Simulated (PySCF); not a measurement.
```xyz
19
charge 0, multiplicity 1
C     3.8598   -0.0897    0.0848
B     2.3910   -0.5826   -0.1580
Si    0.8924    0.4420    0.5664
N    -0.5930   -0.3570    0.1890
C    -1.8653    0.1191    0.5977
C    -2.8736    0.6313   -0.3925
C    -3.1052   -0.6733    0.3227
H     3.9783    0.6082    0.9108
H     4.1752    0.4405   -0.8177
H     4.5794   -0.8973    0.2142
H     2.2593   -1.5470   -0.8167
H     0.8521    0.5604    2.0409
H     0.8727    1.8627    0.1230
H    -0.6541   -0.9145   -0.6492
H    -1.7968    0.6369    1.5450
H    -3.4809    1.4817   -0.1252
H    -2.6194    0.5894   -1.4411
H    -3.8731   -0.7181    1.0796
H    -3.0087   -1.5834   -0.2509
```

Describe the molecule in this file.

The molecule is C4H12BNSi. Its SMILES string is `CB[SiH2]NC1CC1`. Independent rings (smallest set): 1 of 3 members. Among its groups: Si–H bond, Si–N bond, B–H bond. This geometry has C1 symmetry. Coordination, clear cases only: 1 C tetrahedral; 1 B trigonal planar; 1 Si tetrahedral.

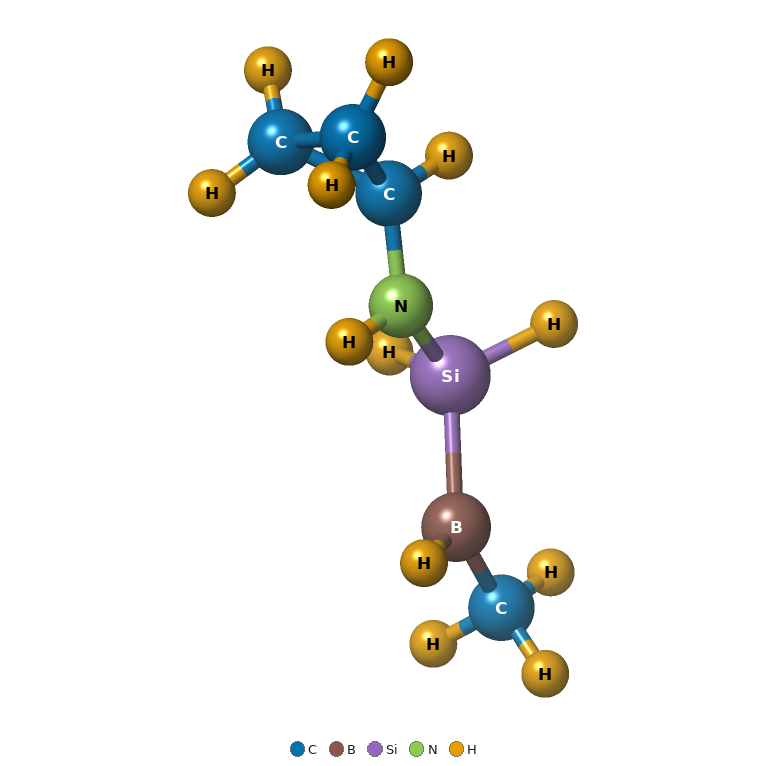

The picture comes from a calculation with PySCF.

Run time: the TDDFT PBE0/def2-SVPD run behind this (19 atoms in its input) took 74 s (wall time) on one thread of Intel Xeon at 2.7 GHz, with a peak memory of 0.96 GiB. The host was shared with other jobs.
